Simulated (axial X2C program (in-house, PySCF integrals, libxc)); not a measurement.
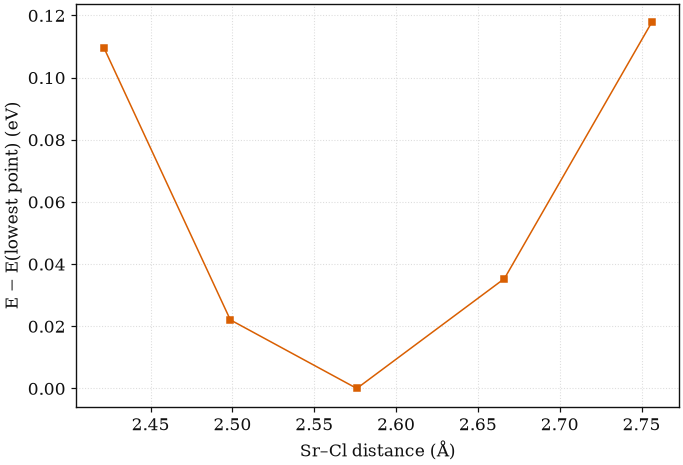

Energy at 5 bond lengths, for one set of occupations held fixed; the line joins the points. A polynomial of degree 3 through 5 points gives rₑ = 2.568 Å, ωₑ = 302.4 cm⁻¹ and Bₑ = 0.1021 cm⁻¹. The minimum lies 4.37 eV below Sr + Cl, each computed as one determinant at the same level.

Relativistic diatomic calculation for SrCl

- system: SrCl, single determinant with Ω = 1/2.
- method: PBE0, two-component X2C with atomic mean-field Coulomb and Gaunt terms, Sr dyall-cv3z, Cl dyall-av3z (cores contracted) (axial X2C program (in-house, PySCF integrals, libxc))

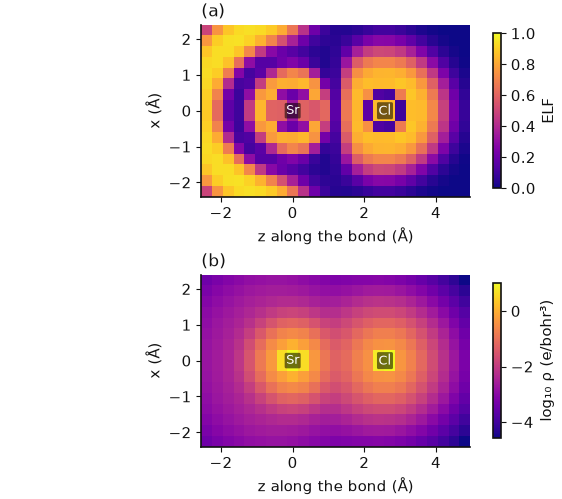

(a) electron localisation function; (b) electron density on a logarithmic scale, in a plane that holds the axis, at 2.58 Å, on points 0.3 Å apart (one half computed, the other mirrored); the structure near the nuclei is finer than these points.

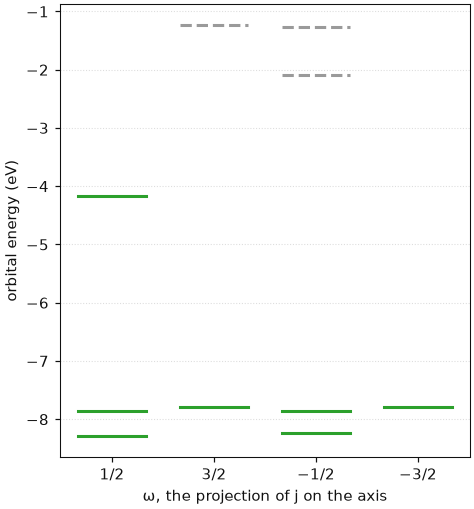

Orbital energies near the frontier at 2.58 Å, filled (solid) and empty (dashed). The highest filled spinor (1/2; 72 % Sr s, 16 % Sr p) lies at −4.17 eV, the lowest empty one (−1/2; 76 % Sr s, 10 % Sr p) at −2.09 eV.

Input and output of the run follow.

The input:
```
{"zs": [38, 17], "q": 0, "bas": ["dyall-cv3z", "dyall-av3z"], "levels": ["PBE0", "HF", "PBE"], "cc": true, "r0": 2.84, "thr": -1.0, "nmax": 90, "npts": 10, "nst": 2, "ntry": 6}
```

The line is the task of a batch: nuclear charges, charge, bases, the levels to run, a first guess of the distance and further settings. This report covers PBE0 with spin-orbit coupling. The log is that of the reference distance 2.576 Å, started from orbitals converged before.

Launched within a batch (the task file carries these settings):
```bash
python <driver script> task.json out
```

The program's output:
```
two-component X2C + atomic mean field  PBE0
basis functions 195  fitting functions 991  grid points 5082
iter        total energy     max residual
   1      -3639.317863994     4.50e-05
   2      -3639.317863995     6.07e-06
converged
one-electron -5298.40623385  Coulomb 1661.69362192  exact exchange -32.92596511  xc functional -100.97728965  nuclear repulsion 132.70515460  atomic mean-field constant -1.40715191
```

The points of the curve:

| R (Å) | E (hartree) | dipole (D; origin at the first atom, positive when the second is positive) | highest filled (eV) | lowest empty (eV) |
| --- | --- | --- | --- | --- |
| 2.421 | −3639.313834 | −3.74 | −4.00 | −1.95 |
| 2.499 | −3639.317053 | −4.12 | −4.09 | −2.02 |
| 2.576 | −3639.317864 | −4.52 | −4.17 | −2.09 |
| 2.666 | −3639.316565 | −5.00 | −4.27 | −2.18 |
| 2.756 | −3639.313533 | −5.50 | −4.36 | −2.26 |

Key numbers:

- outcome: converged
- bond length rₑ: 2.568 Å
- ωₑ: 302.4 cm⁻¹
- energy at the minimum: −3639.31787 hartree
- depth below the fragments: 4.37 eV
- hardware: 1 thread of Intel Xeon (Sapphire Rapids), 64 GiB of memory available, shared host
- wall time: 15 s
- peak memory: 0.61 GiB

Remarks:

Limits: 5 of the 10 points asked for were kept.
